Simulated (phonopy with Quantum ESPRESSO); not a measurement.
# Vibrational modes of PbO₂

A single layer of PbO₂ with a hexagonal cell, 2.1 Å from its lowest to its highest nuclei, a = 3.344 Å in the plane. Drawn are three of the zone-centre modes. The arrows give direction and relative size of each atom's displacement. Modes computed with LDA in Quantum ESPRESSO and phonopy from the forces in 1 × 1 × 1 supercells with displaced atoms.

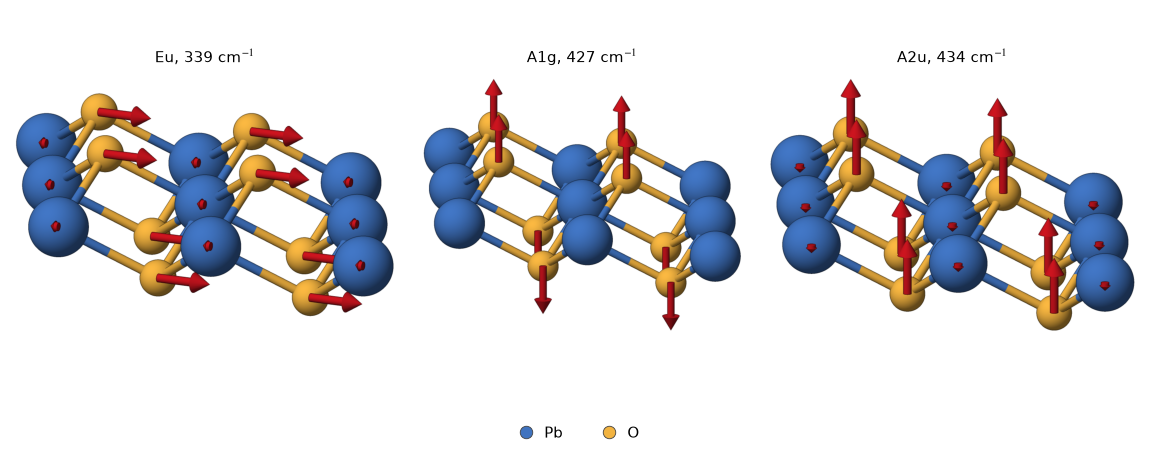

- The Eu mode at 339 cm⁻¹ is twofold, so the motion can also point elsewhere; in it O has 87 % of the kinetic energy.
- The A1g mode at 427 cm⁻¹: only O atoms move.
- The A2u mode at 434 cm⁻¹: O has 87 % of the kinetic energy.

The run (Quantum ESPRESSO, forces on displaced supercells, LDA, PbO2, 3 atoms, k-mesh 9×9×1, supercell 1×1×1) took 97 s on 4 threads of Arm Neoverse V2, shared host.

[This study's Quantum ESPRESSO runs used version 7.5.]
